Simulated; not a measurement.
# Geometry relaxation of AlNH$_{5}$ClO

The run: geometry relaxation of AlNH$_{5}$ClO. Method and program: RHF/def2-SVP.

The input holds or restrains some coordinates. It belongs to a series of runs on one base structure; here: pulled along the bonds that form and break, towards end A. Figures and captions count atoms from 1; the log counts them from 0 in places.

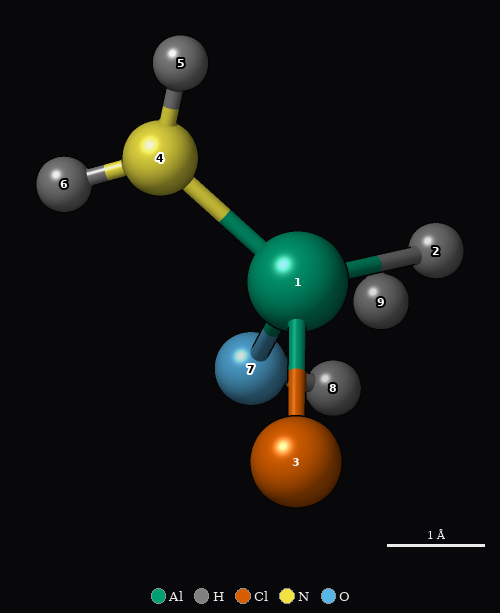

The structure as given in the input (ball-and-stick view, seen at a tilt; atoms are numbered from 1 in the order of the input). Sticks mark near contacts. Bond lengths as drawn: Al–Cl 2.23 Å, Al–H 1.91 Å, Al–N 1.92 Å, Al–O 2.08 Å, H–N 1.06 Å and H–O 1.01 Å.

The input
```yaml
crystal:
  periodic: [false, false, false]
  atoms:
    - { symbol: Al, position_ang: [0.0, 0.0, 0.0] }
    - { symbol: H, position_ang: [0.0, 0.0, 1.91] }
    - { symbol: Cl, position_ang: [1.9312, 0.0, -1.115] }
    - { symbol: "N", position_ang: [-1.6627, 0.0, -0.96] }
    - { symbol: H, position_ang: [-2.3316, -0.8164, -0.8614] }
    - { symbol: H, position_ang: [-1.9118, 0.8164, -1.5886] }
    - { symbol: O, position_ang: [0.0932, 1.9717, 0.6559] }
    - { symbol: H, position_ang: [0.4919, 2.0, 1.5834] }
    - { symbol: H, position_ang: [0.0471, 0.9963, 1.8084] }
basis:
  gaussian: { orbitals: def2-SVP }
hamiltonian:
  xc: hf
relax:
  f_tol: 0.15
  max_steps: 25
  restrain:
    - { distance: [0, 6], at: 2.98, k: 30.0 }
    - { distance: [8, 1], at: 1.86, k: 30.0 }
    - { distance: [0, 1], at: 1.56, k: 30.0 }
    - { distance: [8, 6], at: 1.01, k: 30.0 }
output:
  orbitals: {}
```

Machine: 1 thread of Intel Xeon (Sapphire Rapids), 32 GiB of memory available, shared host.

Launch command:
```bash
dft run input.yaml --threads 1 --pin off --max-ram 2048MiB --backend cpu --events-out ev --progress --plain --runs-dir out
```

Output
```
The last accepted step is kept in [file] (removed where the run ends without a failure and the disk answers)
Engine: dft, x86_64-unknown-linux-gnu
Functional definition: HF
  exchange = exact_x
  correlation = 0
918 factors; integrals over basis functions are off by at most 3.3e-4 eV
mean field evaluation 1: about -22669.3243 eV, gradient 4.8e1 eV
mean field evaluation 2: about -22669.3659 eV, gradient 4.8e1 eV
mean field evaluation 4: about -22674.7105 eV, gradient 3.8e0 eV
mean field evaluation 8: about -22674.7716 eV, gradient 4.0e-1 eV
mean field -22674.77251979 eV, -833.2825205895 hartree, gradient 3.3e-5 eV, S^2 0.000000; 0 other end points of the search recorded, 0 dependent functions left out
the calculation of the forces begins
reference -22674.77251979 eV, -833.2825205895 hartree; 25, 25 occupied and 64, 64 virtual orbitals, 918 factors
relax step   1: F+E_penalty+E_count = -22674.77251979 eV  Δ(F+E_penalty+E_count) = +0.000e0 eV  max|allowed force component| = 4.786e0 eV/Å  E_restraint = 28.77297340 eV  max|allowed force component, restraints' pulls added| = 3.212e1 eV/Å  Δτ_max = 0.0000 Å  (39 SCF iters, accepted)
  distance Al 0 - O 6 = 2.0800 Å
  distance H 8 - H 1 = 1.0026 Å
  distance Al 0 - H 1 = 1.9100 Å
  distance H 8 - O 6 = 1.5106 Å
these checks for a lower state are left out or cut short: starts, cluster_reference, orbital_swaps, neighbouring_geometries, increment
918 factors; integrals over basis functions are off by at most 1.2e-3 eV
mean field evaluation 16: about -22674.4867 eV, gradient 1.1e0 eV
mean field -22674.49354504 eV, -833.2722684565 hartree, gradient 1.0e-5 eV, S^2 0.000000; 0 other end points of the search recorded, 0 dependent functions left out
[... from here on the field's lines of each further geometry are left out, up to the last ...]
relax step   2: F+E_penalty+E_count = -22674.49354504 eV  Δ(F+E_penalty+E_count) = +2.790e-1 eV  max|allowed force component| = 4.267e0 eV/Å  E_restraint = 13.33173339 eV  max|allowed force component, restraints' pulls added| = 2.173e1 eV/Å  Δτ_max = 0.1938 Å  (38 SCF iters, accepted)
relax step   3: F+E_penalty+E_count = -22675.40849178 eV  Δ(F+E_penalty+E_count) = -9.149e-1 eV  max|allowed force component| = 4.631e0 eV/Å  E_restraint = 4.04718247 eV  max|allowed force component, restraints' pulls added| = 9.351e0 eV/Å  Δτ_max = 0.1948 Å  (33 SCF iters, accepted)
relax step   4: F+E_penalty+E_count = -22677.19457057 eV  Δ(F+E_penalty+E_count) = -1.786e0 eV  max|allowed force component| = 2.973e0 eV/Å  E_restraint = 0.32224596 eV  max|allowed force component, restraints' pulls added| = 3.389e0 eV/Å  Δτ_max = 0.1948 Å  (33 SCF iters, accepted)
relax step   5: F+E_penalty+E_count = -22678.16974126 eV  Δ(F+E_penalty+E_count) = -9.752e-1 eV  max|allowed force component| = 2.716e0 eV/Å  E_restraint = 0.09068674 eV  max|allowed force component, restraints' pulls added| = 3.012e0 eV/Å  Δτ_max = 0.1944 Å  (32 SCF iters, accepted)
relax step   6: F+E_penalty+E_count = -22678.45273354 eV  Δ(F+E_penalty+E_count) = -2.830e-1 eV  max|allowed force component| = 1.899e0 eV/Å  E_restraint = 0.07173663 eV  max|allowed force component, restraints' pulls added| = 2.071e0 eV/Å  Δτ_max = 0.1970 Å  (31 SCF iters, accepted)
relax step   7: F+E_penalty+E_count = -22678.54475128 eV  Δ(F+E_penalty+E_count) = -9.202e-2 eV  max|allowed force component| = 1.940e0 eV/Å  E_restraint = 0.03499107 eV  max|allowed force component, restraints' pulls added| = 1.463e0 eV/Å  Δτ_max = 0.1970 Å  (31 SCF iters, accepted)
relax step   8: F+E_penalty+E_count = -22678.68306991 eV  Δ(F+E_penalty+E_count) = -1.383e-1 eV  max|allowed force component| = 1.534e0 eV/Å  E_restraint = 0.02776932 eV  max|allowed force component, restraints' pulls added| = 9.297e-1 eV/Å  Δτ_max = 0.2000 Å  (31 SCF iters, accepted)
relax step   9: F+E_penalty+E_count = -22678.74138158 eV  Δ(F+E_penalty+E_count) = -5.831e-2 eV  max|allowed force component| = 1.483e0 eV/Å  E_restraint = 0.02469857 eV  max|allowed force component, restraints' pulls added| = 6.904e-1 eV/Å  Δτ_max = 0.2000 Å  (31 SCF iters, accepted)
relax step  10: F+E_penalty+E_count = -22678.78272685 eV  Δ(F+E_penalty+E_count) = -4.135e-2 eV  max|allowed force component| = 1.440e0 eV/Å  E_restraint = 0.02551460 eV  max|allowed force component, restraints' pulls added| = 2.905e-1 eV/Å  Δτ_max = 0.1996 Å  (31 SCF iters, accepted)
the calculation of the forces begins
reference -22678.78793560 eV, -833.4300843989 hartree; 25, 25 occupied and 64, 64 virtual orbitals, 919 factors
relax step  11: F+E_penalty+E_count = -22678.78793560 eV  Δ(F+E_penalty+E_count) = -5.209e-3 eV  max|allowed force component| = 1.407e0 eV/Å  E_restraint = 0.02698520 eV  max|allowed force component, restraints' pulls added| = 2.793e-2 eV/Å  Δτ_max = 0.0338 Å  (33 SCF iters, accepted)
  distance Al 0 - O 6 = 2.9689 Å
  distance H 8 - H 1 = 1.8731 Å
  distance Al 0 - H 1 = 1.5637 Å
  distance H 8 - O 6 = 0.9714 Å
919 factors; integrals over basis functions are off by at most 8.7e-4 eV
mean field evaluation 96: about -22678.7879 eV, gradient 1.2e-4 eV
```

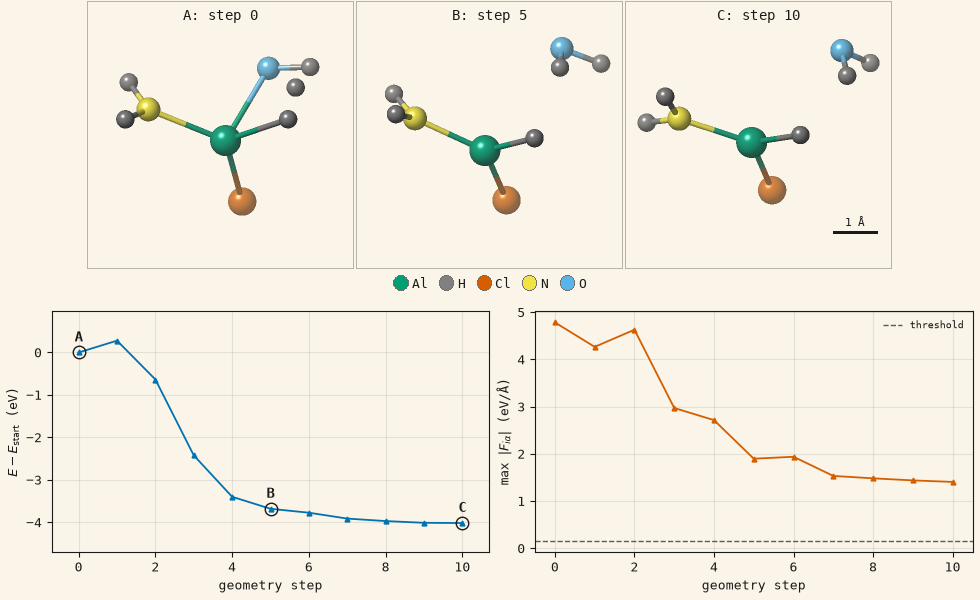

Frames of the restrained relaxation (ball-and-stick view, seen at a tilt) above the curves, on which the letters mark them (the first geometry is step 0 here and step 1 in the log).

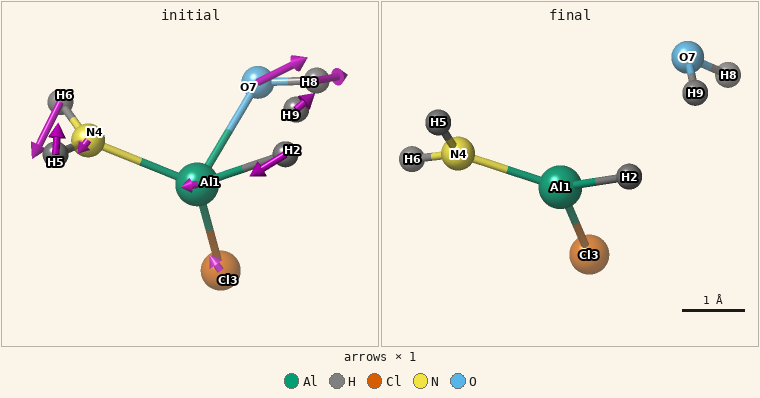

Before (left) and after (right) the restrained relaxation, at one scale (ball-and-stick view, seen at a tilt). The pink arrows give the displacements, at true length. The largest move after the best rigid fit is that of H6, 1.03 Å. Largest moves by element: H 1.03 Å, O 1.01 Å, Cl 0.32 Å, Al 0.28 Å, N 0.27 Å. Among the contacts that change: Al1–O7 2.080 → 2.969 Å, O7–H9 1.511 → 0.971 Å, Al1–H2 1.910 → 1.564 Å, Al1–N4 1.920 → 1.756 Å. New bonds form: O7–H9 (1.51 → 0.97 Å). Bonds break: Al1–O7 (2.08 → 2.97 Å). Among the angles that change: H5–N4–H6 120.0° → 110.0°, Al1–N4–H5 120.0° → 124.7°, H2–Al1–N4 120.0° → 122.5°. The energy falls by 4.015 eV in 10 geometry steps. Largest force component: 4.8 eV/Å at the start, 1.4 eV/Å at the end. (Atoms are counted from 1 in the order of the input.)

```
mean field -22678.78793560 eV, -833.4300843989 hartree, gradient 3.0e-5 eV, S^2 0.000000; 1 other end points of the search recorded, 0 dependent functions left out
the calculation of the forces begins
reference -22678.78793560 eV, -833.4300843989 hartree; 25, 25 occupied and 64, 64 virtual orbitals, 919 factors
Total energy: -22678.78793560 eV, -833.4300843989 hartree
Atom 0 at    -0.177281    -0.146194    -0.146665 Å, force     0.004116     0.276409     0.090531 eV/Å
Atom 1 at    -0.174677    -0.360525     1.402282 Å, force    -0.051733    -0.387445    -0.022596 eV/Å
Atom 2 at     1.679108     0.105021    -1.127595 Å, force     0.020302    -0.003909    -0.013690 eV/Å
Atom 3 at    -1.640556    -0.257462    -1.111546 Å, force     0.000928     0.003511    -0.002997 eV/Å
Atom 4 at    -2.560099    -0.397447    -0.738433 Å, force     0.001871     0.001265    -0.006572 eV/Å
Atom 5 at    -1.688903    -0.130042    -2.104461 Å, force    -0.001472    -0.002026     0.007870 eV/Å
Atom 6 at     0.110303     2.242254     1.593169 Å, force    -0.027910    -1.305606     0.345263 eV/Å
Atom 7 at     1.010836     2.532837     1.626414 Å, force    -0.016617     0.010660     0.005197 eV/Å
Atom 8 at     0.098569     1.379558     2.039537 Å, force     0.070514     1.407141    -0.403005 eV/Å
Dipole moment:    -0.191019    -0.119688     0.185966 e Å
```

Trajectory as extended XYZ (Å, eV, eV/Å), 11 frames, from step=1 to step=11
```
9
Properties=species:S:1:pos:R:3:forces:R:3 step=1 energy=-22674.77252
Al    0.0000    0.0000    0.0000   -0.9473   4.7856  -1.7615
H     0.0000    0.0000    1.9100    0.1427   0.6380  -0.1106
Cl    1.9312    0.0000   -1.1150   -1.3373  -0.8039   1.1280
N    -1.6627    0.0000   -0.9600    1.0081  -1.3038   1.2661
H    -2.3316   -0.8164   -0.8614    1.1512   2.3649  -0.8389
H    -1.9118    0.8164   -1.5886    0.2738  -2.1382   1.5088
O     0.0932    1.9717    0.6559    0.6630  -2.5887   2.8464
H     0.4919    2.0000    1.5834    0.2343   2.1861  -2.6840
H     0.0471    0.9963    1.8084   -1.1885  -3.1399  -1.3543
9
Properties=species:S:1:pos:R:3:forces:R:3 step=2 energy=-22674.49355
Al   -0.0139   -0.1205    0.0112   -0.8464   3.1179  -0.8691
H    -0.0060   -0.1513    1.8355    0.1437  -0.3415  -1.3548
Cl    1.9159   -0.0109   -1.1021   -1.3593  -0.6114   1.0334
N    -1.6523   -0.0126   -0.9484    1.2270  -0.6551   0.9687
H    -2.3256   -0.7993   -0.8694    0.6782   1.6803  -0.6025
H    -1.9062    0.7966   -1.5725    0.3408  -1.9711   1.3056
O     0.0872    2.0677    0.7640   -1.2238  -4.2675   1.7658
H     0.5162    2.0319    1.5985    3.0731   3.5342   1.2250
H     0.0420    1.1665    1.7159   -2.0332  -0.4857  -3.4722
9
Properties=species:S:1:pos:R:3:forces:R:3 step=3 energy=-22675.40849
Al   -0.0292   -0.2719    0.0161   -0.6285   2.5504  -0.9193
H    -0.0057   -0.2806    1.7413    0.1049  -0.8322  -1.5561
Cl    1.8972   -0.0175   -1.0895   -1.3394  -0.6274   0.9480
N    -1.6377   -0.0203   -0.9376    1.2413  -0.6785   0.8603
H    -2.3202   -0.7817   -0.8752    0.2632   1.1641  -0.4478
H    -1.8999    0.7749   -1.5585    0.4584  -1.6261   1.0553
O     0.0645    2.1391    0.8707   -1.3746  -4.3692   2.2430
H     0.5781    2.0897    1.6395    4.6308   4.4691   1.5502
H     0.0102    1.3363    1.6259   -3.3561  -0.0502  -3.7336
9
Properties=species:S:1:pos:R:3:forces:R:3 step=4 energy=-22677.19457
Al   -0.0426   -0.4024   -0.0131   -0.3278   2.3734  -1.3966
H     0.0091   -0.3958    1.5850    0.0442  -0.7753  -0.4428
Cl    1.8578   -0.0509   -1.0621   -0.9736  -0.5944   0.6300
N    -1.6105   -0.0491   -0.9206    1.0014  -0.7882   0.6857
H    -2.3248   -0.7607   -0.8795   -0.1319   0.5084  -0.2031
H    -1.8720    0.7286   -1.5309    0.4643  -0.8821   0.5388
O     0.0284    2.2472    1.0195    0.9786  -2.3615   2.5815
H     0.7252    2.1973    1.6752    1.9176   2.9460  -0.9105
H    -0.1134    1.4538    1.5593   -2.9728  -0.4262  -1.4829
9
Properties=species:S:1:pos:R:3:forces:R:3 step=5 energy=-22678.16974
Al   -0.0425   -0.3736   -0.0808   -0.2184   1.3291  -0.6677
H    -0.0021   -0.4353    1.4748    0.0578  -0.5956   0.1645
Cl    1.8309   -0.1075   -1.0535   -0.2111  -0.2506   0.0983
N    -1.5865   -0.1037   -0.9372    0.3668  -0.7358   0.4090
H    -2.3507   -0.7500   -0.8547   -0.1029   0.2144  -0.0116
H    -1.8343    0.6548   -1.5411    0.1508  -0.0441  -0.1548
O    -0.0062    2.3279    1.1929    2.7160  -2.2088   2.2510
H     0.8811    2.2829    1.6485   -1.6149   1.3085  -1.5616
H    -0.2324    1.4724    1.5838   -1.1441   0.9828  -0.5271
9
Properties=species:S:1:pos:R:3:forces:R:3 step=6 energy=-22678.45273
Al   -0.0736   -0.3052   -0.1309   -0.1279   0.7591  -0.2320
H    -0.0801   -0.4156    1.4216    0.0522  -0.5015   0.1838
Cl    1.7925   -0.1043   -1.0833    0.1046  -0.0879  -0.0552
N    -1.5879   -0.1999   -1.0347    0.3314  -0.0487   0.1563
H    -2.3887   -0.7363   -0.7842   -0.3876  -0.0546   0.0726
H    -1.8405    0.5191   -1.6837    0.0760  -0.1067  -0.2103
O     0.0680    2.3298    1.2926    1.8350  -1.8660   1.8989
H     0.9469    2.4019    1.7354   -1.5687   0.4834  -1.2415
H    -0.1792    1.4785    1.7000   -0.3151   1.4230  -0.5728
9
Properties=species:S:1:pos:R:3:forces:R:3 step=7 energy=-22678.54475
Al   -0.0814   -0.2303   -0.1477   -0.2737   0.3274  -0.1311
H    -0.1106   -0.4082    1.4075    0.0324  -0.3559   0.0248
Cl    1.7832   -0.0807   -1.1025    0.1740   0.0309  -0.0612
N    -1.5815   -0.2377   -1.0854   -1.3021  -0.6840   1.0272
H    -2.4436   -0.6696   -0.6760    1.4632   0.9925  -0.9313
H    -1.8017    0.3971   -1.8334   -0.0813  -0.3373   0.0030
O     0.0640    2.3279    1.3930    1.0480  -1.9398   1.0426
H     0.9763    2.4186    1.7052   -1.0006   0.3092  -0.5696
H    -0.1473    1.4509    1.7722   -0.0600   1.6571  -0.4042
9
Properties=species:S:1:pos:R:3:forces:R:3 step=8 energy=-22678.68307
Al   -0.1041   -0.2143   -0.1662   -0.2188   0.4780   0.1127
H    -0.1162   -0.3595    1.3929   -0.0132  -0.5102  -0.0102
Cl    1.7644   -0.0514   -1.1189    0.1269   0.0132  -0.1008
N    -1.6102   -0.2271   -1.0838   -0.4784  -0.2238   0.3141
H    -2.4694   -0.6031   -0.6812    0.6090   0.4753  -0.4908
H    -1.7804    0.2428   -1.9589   -0.0397  -0.3275   0.2128
O     0.0703    2.2816    1.4462    0.7582  -1.5341   0.9581
H     0.9870    2.4517    1.6757   -0.6556   0.1996  -0.3783
H    -0.0841    1.4473    1.9270   -0.0885   1.4293  -0.6177
9
Properties=species:S:1:pos:R:3:forces:R:3 step=9 energy=-22678.74138
Al   -0.1838   -0.1652   -0.1381    0.1186   0.3316   0.0420
H    -0.1702   -0.3509    1.4130   -0.1247  -0.4249   0.0188
Cl    1.6784    0.0531   -1.0961    0.1818   0.0396  -0.0896
N    -1.6331   -0.2666   -1.1212   -0.2820   0.0307  -0.0193
H    -2.5118   -0.5865   -0.7487    0.0884   0.1628  -0.1977
H    -1.7430    0.0760   -2.0628    0.0206  -0.2261   0.2752
O     0.1290    2.2804    1.5250    0.5801  -1.4831   0.7306
H     1.0472    2.5020    1.6756   -0.5189   0.1000  -0.2428
H     0.0446    1.4257    1.9860   -0.0639   1.4694  -0.5172
9
Properties=species:S:1:pos:R:3:forces:R:3 step=10 energy=-22678.78273
Al   -0.1686   -0.1548   -0.1522   -0.0230   0.3119   0.1395
H    -0.1694   -0.3619    1.3964   -0.0487  -0.4050   0.0082
Cl    1.6897    0.1168   -1.1167    0.0522  -0.0164  -0.0579
N    -1.6384   -0.2648   -1.1061   -0.1277   0.0263  -0.1128
H    -2.5577   -0.3945   -0.7196    0.1529   0.0144  -0.0995
H    -1.6954   -0.1143   -2.0986   -0.0252  -0.0442   0.1682
O     0.1080    2.2467    1.5725    0.2160  -1.3263   0.4509
H     1.0206    2.5077    1.6311   -0.2478  -0.0002  -0.0479
H     0.0685    1.3871    2.0259    0.0512   1.4395  -0.4488
9
Properties=species:S:1:pos:R:3:forces:R:3 step=11 energy=-22678.78794
Al   -0.1773   -0.1462   -0.1467    0.0041   0.2764   0.0905
H    -0.1747   -0.3605    1.4023   -0.0517  -0.3874  -0.0226
Cl    1.6791    0.1050   -1.1276    0.0203  -0.0039  -0.0137
N    -1.6406   -0.2575   -1.1115    0.0009   0.0035  -0.0030
H    -2.5601   -0.3974   -0.7384    0.0019   0.0013  -0.0066
H    -1.6889   -0.1300   -2.1045   -0.0015  -0.0020   0.0079
O     0.1103    2.2423    1.5932   -0.0279  -1.3056   0.3453
H     1.0108    2.5328    1.6264   -0.0166   0.0107   0.0052
H     0.0986    1.3796    2.0395    0.0705   1.4071  -0.4030
```

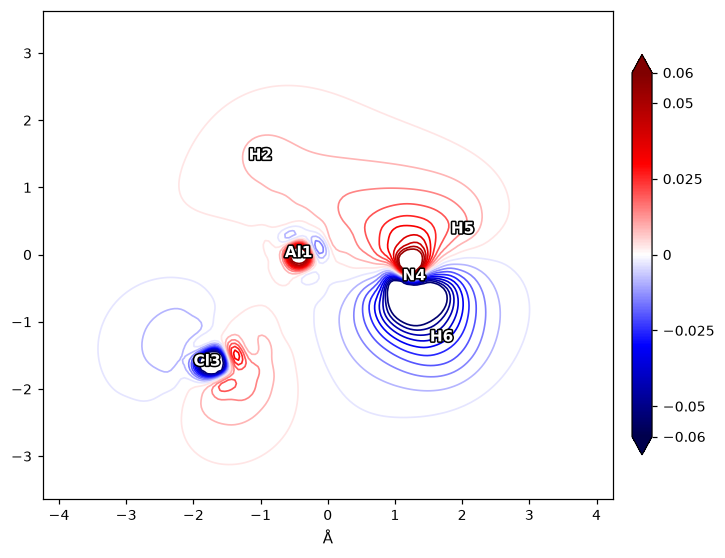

The HOMO on the plane of atoms Cl3, Al1 and N4 (values in Å⁻³ᐟ²; the overall sign is arbitrary). Its energy is −11.07 eV.

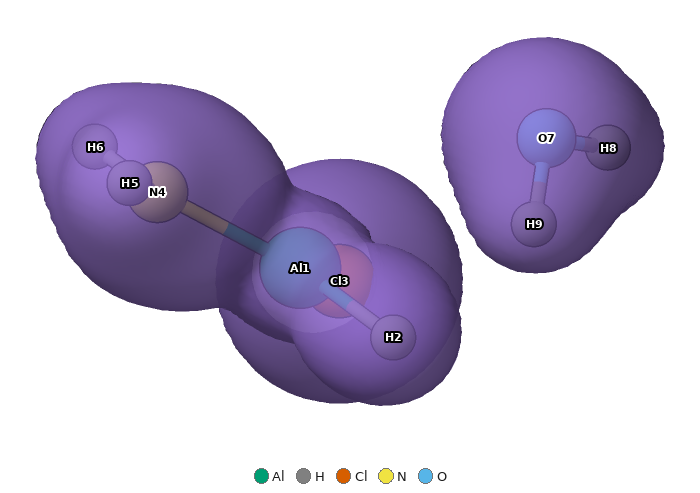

Isosurface of the electron density at 0.2 e/Å³ (purple), seen from the side. At this value the surface falls into two separate pieces. It is pinched off along the Al···O (2.97 Å) contacts. On the grid the lowest density along these lines, outside the cores, is 0.06 e/Å³ (Al···O, 2.97 Å), 0.74 e/Å³ (Al–N, 1.76 Å), 0.47 e/Å³ (Al–Cl, 2.11 Å) and 2.5 e/Å³ (O–H, 0.95 Å).

Summary

- outcome: converged under the restraints of the input
- total energy: −22678.7879 eV
- mean-field energy: −22678.7879 eV
- largest force (length of the vector) at the end, held atoms and coordinates included: 1.465 eV/Å
- wall time: 18 s
- peak memory: 0.17 GiB
